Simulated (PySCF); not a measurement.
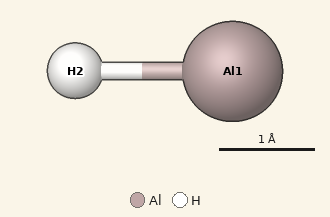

Figure 1. The structure (ball-and-stick view, seen on its broad side; atoms are numbered from 1 in the order of the input). Sticks mark near contacts. Bond lengths as drawn: Al–H 1.66 Å.

# AlH: frequency calculation

System: AlH.
Method: RKS PBE0-D4/def2-TZVP, density fitting (PySCF 2.14.0).

The geometry comes from this level: PBE0-D4/def2-TZVP.

**The input**
```python
import json, numpy as np
from pyscf import gto, scf, dft, mp, cc
EV, BOHR = 27.211386245988, 0.529177210903
mol = gto.M(atom="""
Al -1.903413 -1.513385 0.045443
H -1.682221 -1.059035 -1.540122
""", basis="def2-tzvp", charge=0, spin=0, max_memory=7225, verbose=0)
def mean_field(mol, dm=None):
    mf = dft.RKS(mol, xc="pbe0").density_fit()
    mf.conv_tol = 1e-9; mf.grids.level = 4
    mf.kernel(dm0=dm)
    if not mf.converged: mf = mf.newton().run(mf.mo_coeff, mf.mo_occ)
    assert mf.converged
    return mf
def d4(mol):
    from pyscf.dispersion.dftd4 import DFTD4Dispersion
    real = gto.M(atom=[(mol.atom_pure_symbol(i), mol.atom_coord(i)) for i in range(2)], unit='B', charge=mol.charge, spin=None, basis='def2-svp', verbose=0)
    r = DFTD4Dispersion(real, xc="pbe0", atm=True).get_dispersion(grad=True); return r["energy"], r["gradient"]
def energy_and_gradient(mol, dm=None):
    mf = mean_field(mol, dm); e, g = d4(mol)
    return mf, (mf.e_tot + e) * EV, (mf.nuc_grad_method().kernel()[:2] + g) * EV / BOHR
out = {}
from pyscf.hessian import thermo
mf = mean_field(mol); n = mol.natm; h = mf.Hessian().kernel(); x0 = mol.atom_coords()
for i in range(n):
    for a in range(3):
        g = []
        for s in (1, -1):
            x = x0.copy(); x[i, a] += s * 0.005; g.append(d4(mol.set_geom_(x, unit='B', inplace=False))[1])
        h[i, :, a, :] += (g[0] - g[1]) / 0.01
for i in range(n): h[i, i] -= h[i].sum(0)  # translational sum rule: the analytic Hessian lacks the grid's response
w = thermo.harmonic_analysis(mol, h, imaginary_freq=False)['freq_wavenumber']; r = w[w > 0] * 1.239842e-4; T = [298.15, 498.15, 698.15, 898.15]
print("Vibrations: " + " ".join(f"{a:.2f}" for a in w) + f" cm⁻¹, zero-point energy {r.sum() / 2:.6f} eV")
A = [r.sum() / 2 + 8.617333e-5 * t * np.log(1 - np.exp(-r / 8.617333e-5 / t)).sum() for t in T]
out.update(energy=(mf.e_tot + d4(mol)[0]) * EV, converged=True, hessian=(h.transpose(0, 2, 1, 3).reshape(3 * n, -1) * EV / BOHR**2).round(5).tolist(), temperatures=T, free_energy=A)
out['s2'] = mf.spin_square()[0]; out['nelec'] = mol.nelec
print(f"Total energy {out['energy']:.6f} eV, <S^2> {out['s2']:.4f}")
json.dump(out, open("out.json", "w"), default=float)
```

Run on 4 threads of Oxide Virtual Turin-like, 27 GiB of memory available, shared host.

Launch command:
```bash
OMP_NUM_THREADS=4 python run.py
```

**What the program printed**
```
Vibrations: 1648.48 cm⁻¹, zero-point energy 0.102192 eV
Total energy -6608.566483 eV, <S^2> 0.0000
```

**Key numbers**

- outcome: converged
- total energy: −6608.5665 eV
- wall time: 4.3 s (CPU time 11 s)
- peak memory: 0.46 GiB
